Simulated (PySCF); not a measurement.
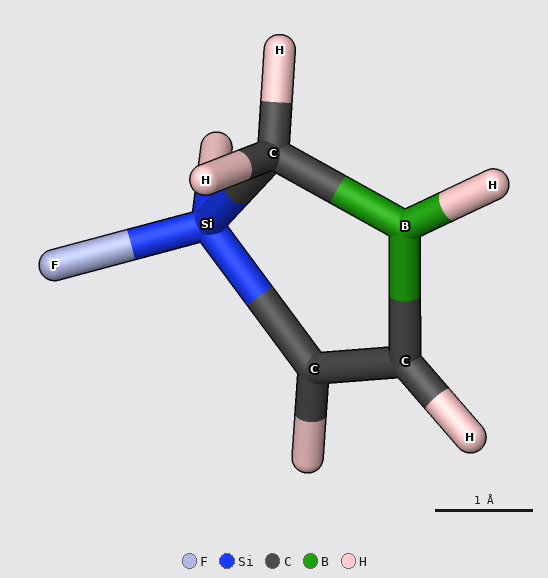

The input geometry (stick view, seen at a tilt). Bond lengths as drawn: B–C 1.57 to 1.58 Å, B–H 1.16 Å, C–C 1.34 Å, C–H 1.06 to 1.11 Å, C–Si 1.87 to 1.91 Å, F–Si 1.64 Å and H–Si 1.45 Å.

Geometry relaxation, with input and output: C₃H₆BFSi

- system: C₃H₆BFSi
- method: PBE0-D3(BJ)/def2-SVP geometry optimisation, gas phase (PySCF 2.14.0)

It belongs to a series of runs on one base structure; here: constitutional isomer.

The input:
```
{"job": {"xc": "PBE0", "basis": "def2-SVP", "d3": "d3bj", "grid": 1, "shake": 0.01, "kind": "geom"}, "charge": 0, "multiplicity": 1}
F     -0.379850    -2.162250     1.588600
Si    -0.204200    -1.345440     0.183020
C      1.368210    -0.334090     0.173470
C      1.208160     0.958290    -0.147570
B     -0.292170     1.293370    -0.528210
C     -1.296460     0.212150     0.017500
H     -0.330120    -2.373920    -0.829920
H      2.391670    -0.701960     0.410890
H      2.004530     1.657090    -0.160980
H     -0.601460     2.201400    -1.183400
H     -1.635520     0.477800     1.031210
H     -2.193100     0.089290    -0.563640
```

The first line tells a small driver script what to run in PySCF; the rest is the geometry in Å.

Run on 1 CPU thread, shared host.

Command:
```bash
OMP_NUM_THREADS=1 python <driver script> task.json out
```

What the program printed:
```
step   0  E = -531.49539604  max force = 0.044241
step   1  E = -531.50182466  max force = 0.007542
step   2  E = -531.50230142  max force = 0.002087
step   3  E = -531.50232716  max force = 0.002466
step   4  E = -531.50238946  max force = 0.001235
step   5  E = -531.50240829  max force = 0.000656
step   6  E = -531.50245411  max force = 0.000865
step   7  E = -531.50249233  max force = 0.000991
step   8  E = -531.50251747  max force = 0.000738
step   9  E = -531.50253256  max force = 0.000345
step  10  E = -531.50254269  max force = 0.000355
optimisation converged
```

Trajectory as extended XYZ (Å, eV, eV/Å), 9 of the 11 frames kept, from step=0 to step=10:
```
12
Properties=species:S:1:pos:R:3:forces:R:3 step=0 energy=-14462.72639
F    -0.3799   -2.1622    1.5886    0.0014   0.1017  -0.0324
Si   -0.2042   -1.3454    0.1830   -0.1313   1.4751   0.7105
C     1.3682   -0.3341    0.1735    1.4699  -1.0963   0.3417
C     1.2082    0.9583   -0.1476   -2.2750  -0.0230  -0.2021
B    -0.2922    1.2934   -0.5282    0.8532  -1.1766   1.0315
C    -1.2965    0.2122    0.0175    0.4568  -0.6474   0.0201
H    -0.3301   -2.3739   -0.8299   -0.0633  -0.4307  -0.6582
H     2.3917   -0.7020    0.4109   -0.4502  -0.0247  -0.0668
H     2.0045    1.6571   -0.1610    1.1713   0.7905  -0.1093
H    -0.6015    2.2014   -1.1834   -0.3648   0.9809  -0.7392
H    -1.6355    0.4778    1.0312    0.1345   0.0812   0.2131
H    -2.1931    0.0893   -0.5636   -0.8026  -0.0307  -0.5090
12
Properties=species:S:1:pos:R:3:forces:R:3 step=1 energy=-14462.90132
F    -0.4299   -2.1065    1.8490   -0.0165  -0.1201   0.0910
Si   -0.1557   -1.4167    0.4006   -0.0158   0.1065  -0.3878
C     1.4887   -0.5251    0.3728   -0.2507   0.1017   0.1119
C     1.2973    0.7626   -0.0150    0.3485   0.1784   0.0205
B    -0.1590    1.0981   -0.4556   -0.2462   0.1783  -0.0343
C    -1.2383    0.0692    0.0524    0.0612  -0.0514   0.1096
H    -0.2614   -2.4786   -0.6422   -0.0044  -0.0850   0.1144
H     2.4728   -0.9164    0.6463    0.0950  -0.0392   0.0090
H     2.1487    1.4664   -0.0680   -0.2124  -0.1778  -0.0680
H    -0.4423    2.0478   -1.1616    0.0992  -0.1227   0.0240
H    -1.5742    0.4288    1.0456    0.0329   0.0348   0.0099
H    -2.1435   -0.0525   -0.5621    0.1094  -0.0037  -0.0003
12
Properties=species:S:1:pos:R:3:forces:R:3 step=2 energy=-14462.91430
F    -0.4351   -2.1288    1.8355   -0.0209  -0.0673   0.0366
Si   -0.1600   -1.4190    0.3936    0.0013   0.1038  -0.1073
C     1.4732   -0.5120    0.3895    0.0865   0.0306   0.0659
C     1.3000    0.7722   -0.0179   -0.0249  -0.0225  -0.0088
B    -0.1613    1.1052   -0.4531   -0.0680   0.0336  -0.0473
C    -1.2332    0.0735    0.0639   -0.0056   0.0148   0.0570
H    -0.2561   -2.4919   -0.6377    0.0050  -0.0187   0.0466
H     2.4592   -0.9068    0.6647    0.0074  -0.0194  -0.0177
H     2.1523    1.4603   -0.1025   -0.0327  -0.0348   0.0021
H    -0.4362    2.0363   -1.1785    0.0243  -0.0220  -0.0052
H    -1.5659    0.4353    1.0577    0.0247  -0.0096  -0.0035
H    -2.1338   -0.0474   -0.5531    0.0029   0.0116  -0.0182
12
Properties=species:S:1:pos:R:3:forces:R:3 step=4 energy=-14462.91669
F    -0.4452   -2.1395    1.8312   -0.0089   0.0069  -0.0091
Si   -0.1607   -1.4118    0.3966    0.0275  -0.0142   0.0635
C     1.4753   -0.5064    0.4043   -0.0112  -0.0163  -0.0137
C     1.2981    0.7703   -0.0240   -0.0449  -0.0178  -0.0009
B    -0.1640    1.1011   -0.4632    0.0293   0.0014   0.0069
C    -1.2350    0.0802    0.0722   -0.0200   0.0117  -0.0190
H    -0.2518   -2.4918   -0.6256    0.0060   0.0083  -0.0185
H     2.4620   -0.9024    0.6754   -0.0067   0.0016   0.0020
H     2.1492    1.4546   -0.1228    0.0227   0.0218  -0.0003
H    -0.4298    2.0183   -1.2064   -0.0035   0.0040  -0.0267
H    -1.5579    0.4446    1.0674    0.0154  -0.0083   0.0050
H    -2.1372   -0.0401   -0.5429   -0.0056   0.0009   0.0108
12
Properties=species:S:1:pos:R:3:forces:R:3 step=5 energy=-14462.91720
F    -0.4490   -2.1377    1.8358   -0.0014   0.0082  -0.0128
Si   -0.1612   -1.4110    0.4014   -0.0001  -0.0094   0.0337
C     1.4736   -0.5057    0.4060    0.0124  -0.0033  -0.0078
C     1.2982    0.7699   -0.0264   -0.0193  -0.0070   0.0036
B    -0.1628    1.0984   -0.4688    0.0018   0.0085   0.0064
C    -1.2347    0.0815    0.0738   -0.0095   0.0129  -0.0269
H    -0.2517   -2.4899   -0.6227    0.0054   0.0075  -0.0062
H     2.4599   -0.9016    0.6778    0.0049  -0.0021   0.0080
H     2.1503    1.4545   -0.1265   -0.0008  -0.0042  -0.0006
H    -0.4274    2.0105   -1.2198   -0.0012  -0.0098  -0.0171
H    -1.5530    0.4479    1.0696    0.0121  -0.0012   0.0062
H    -2.1390   -0.0397   -0.5381   -0.0044   0.0000   0.0134
12
Properties=species:S:1:pos:R:3:forces:R:3 step=6 energy=-14462.91845
F    -0.4641   -2.1299    1.8505    0.0149   0.0112  -0.0117
Si   -0.1639   -1.4046    0.4184   -0.0445  -0.0125  -0.0165
C     1.4705   -0.5021    0.4173    0.0339   0.0105   0.0001
C     1.2987    0.7665   -0.0370    0.0274   0.0158   0.0107
B    -0.1598    1.0860   -0.4913   -0.0324   0.0269  -0.0016
C    -1.2353    0.0892    0.0810    0.0173   0.0033  -0.0382
H    -0.2511   -2.4816   -0.6088    0.0010   0.0059   0.0123
H     2.4554   -0.8966    0.6945    0.0155  -0.0025   0.0165
H     2.1531    1.4488   -0.1482   -0.0384  -0.0410   0.0006
H    -0.4185    1.9715   -1.2771    0.0018  -0.0281   0.0029
H    -1.5331    0.4654    1.0792    0.0056   0.0124   0.0067
H    -2.1487   -0.0356   -0.5162   -0.0022  -0.0019   0.0181
12
Properties=species:S:1:pos:R:3:forces:R:3 step=8 energy=-14462.92017
F    -0.4878   -2.1035    1.8847    0.0141   0.0034   0.0098
Si   -0.1727   -1.3893    0.4514   -0.0259   0.0004  -0.0380
C     1.4653   -0.4943    0.4424    0.0116   0.0067   0.0039
C     1.2993    0.7563   -0.0616    0.0255   0.0102   0.0008
B    -0.1545    1.0565   -0.5434   -0.0163   0.0087   0.0001
C    -1.2349    0.1077    0.0917    0.0145  -0.0130  -0.0202
H    -0.2592   -2.4707   -0.5708   -0.0084  -0.0033   0.0163
H     2.4471   -0.8817    0.7409    0.0049   0.0016   0.0088
H     2.1565    1.4294   -0.1971   -0.0183  -0.0179   0.0017
H    -0.4010    1.8767   -1.4000    0.0009  -0.0099   0.0100
H    -1.4843    0.5133    1.0916   -0.0003   0.0143   0.0001
H    -2.1704   -0.0236   -0.4675   -0.0023  -0.0012   0.0068
12
Properties=species:S:1:pos:R:3:forces:R:3 step=9 energy=-14462.92058
F    -0.4882   -2.0892    1.8990    0.0040   0.0002   0.0142
Si   -0.1759   -1.3856    0.4601    0.0025   0.0071  -0.0178
C     1.4642   -0.4933    0.4466   -0.0041   0.0006   0.0028
C     1.2999    0.7524   -0.0701    0.0019  -0.0026  -0.0030
B    -0.1530    1.0481   -0.5587    0.0022  -0.0030  -0.0002
C    -1.2343    0.1118    0.0910    0.0017  -0.0137   0.0008
H    -0.2677   -2.4741   -0.5534   -0.0074  -0.0055   0.0085
H     2.4448   -0.8774    0.7540   -0.0030   0.0005  -0.0004
H     2.1573    1.4229   -0.2097    0.0041   0.0046  -0.0018
H    -0.3973    1.8530   -1.4293   -0.0002   0.0047   0.0014
H    -1.4706    0.5294    1.0894   -0.0018   0.0065  -0.0020
H    -2.1761   -0.0210   -0.4568    0.0002   0.0007  -0.0026
12
Properties=species:S:1:pos:R:3:forces:R:3 step=10 energy=-14462.92086
F    -0.4846   -2.0737    1.9143   -0.0035   0.0004   0.0113
Si   -0.1780   -1.3834    0.4675    0.0182   0.0080   0.0024
C     1.4638   -0.4934    0.4469   -0.0111  -0.0018   0.0009
C     1.3007    0.7491   -0.0778   -0.0137  -0.0095  -0.0041
B    -0.1519    1.0426   -0.5695    0.0122  -0.0094  -0.0017
C    -1.2336    0.1132    0.0885   -0.0057  -0.0084   0.0172
H    -0.2769   -2.4814   -0.5346   -0.0037  -0.0054   0.0019
H     2.4435   -0.8751    0.7602   -0.0056  -0.0014  -0.0064
H     2.1581    1.4184   -0.2194    0.0154   0.0148  -0.0050
H    -0.3957    1.8408   -1.4458   -0.0011   0.0114  -0.0046
H    -1.4629    0.5411    1.0844   -0.0040  -0.0002  -0.0030
H    -2.1790   -0.0211   -0.4526    0.0026   0.0014  -0.0089
```

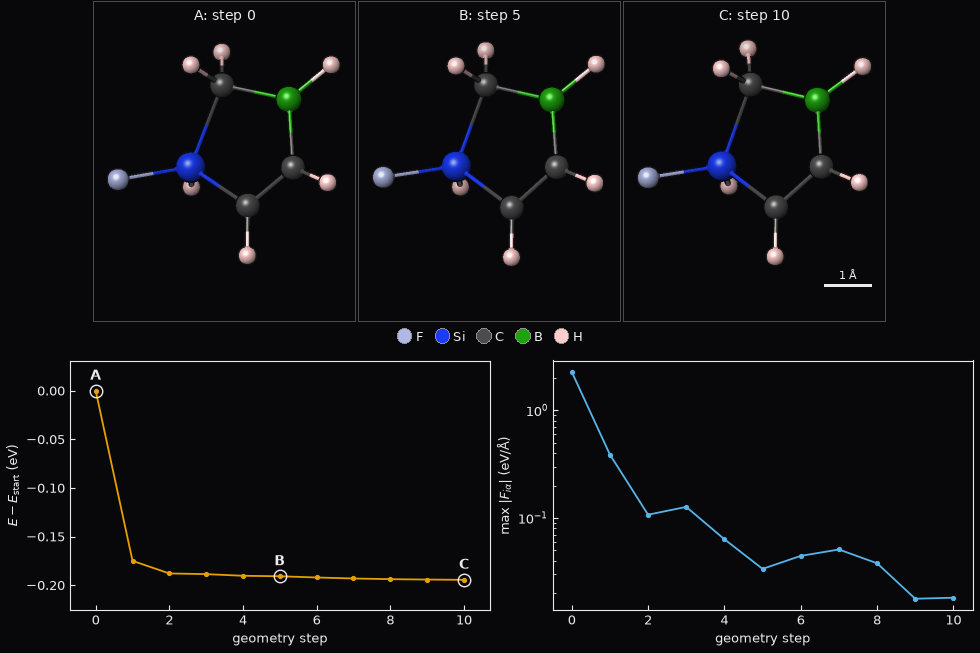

Frames of the relaxation (ball-and-stick view, seen at a tilt) above the curves, on which the letters mark them (steps are counted from 0).

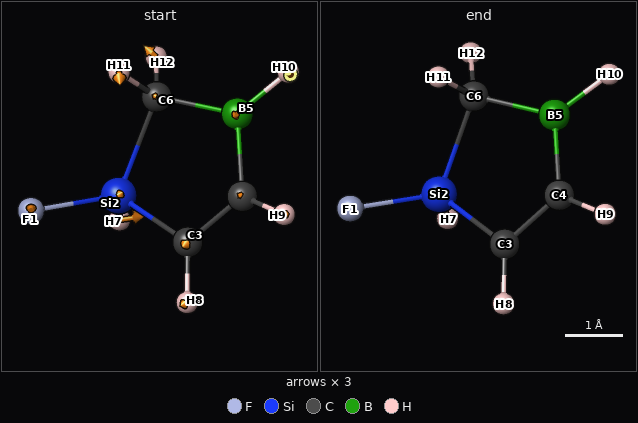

Before (left) and after (right) the relaxation, at one scale (ball-and-stick view, seen at a tilt). The orange arrows give the displacements, magnified 3 times. The atom that moves furthest after the best rigid fit is H7 (0.16 Å). Largest moves by element: H 0.16 Å, C 0.08 Å, F 0.07 Å, Si 0.05 Å, B 0.05 Å. Among the contacts that change: B5–H10 1.162 → 1.210 Å, Si2–H7 1.449 → 1.490 Å, Si2–C6 1.910 → 1.870 Å, C4–H9 1.060 → 1.097 Å. Among the angles that change: Si2–C3–C4 115.0° → 109.5°, C3–Si2–C6 92.3° → 96.5°, C4–C3–H8 118.6° → 122.4°. Over 10 geometry steps the energy falls by 0.194 eV. The largest force component goes from 2.3 to 0.018 eV/Å. (Atoms are counted from 1 in the order of the input.)

Results in brief:

| quantity | value |
| --- | --- |
| outcome | converged |
| total energy | −531.502543 hartree |
| dipole moment | 1.14 D |
| point group | C1 |
| wall time | 53 s |
| peak memory | 0.49 GiB |

Hardware used: one thread of Arm Neoverse V1. The machine was shared with other jobs.
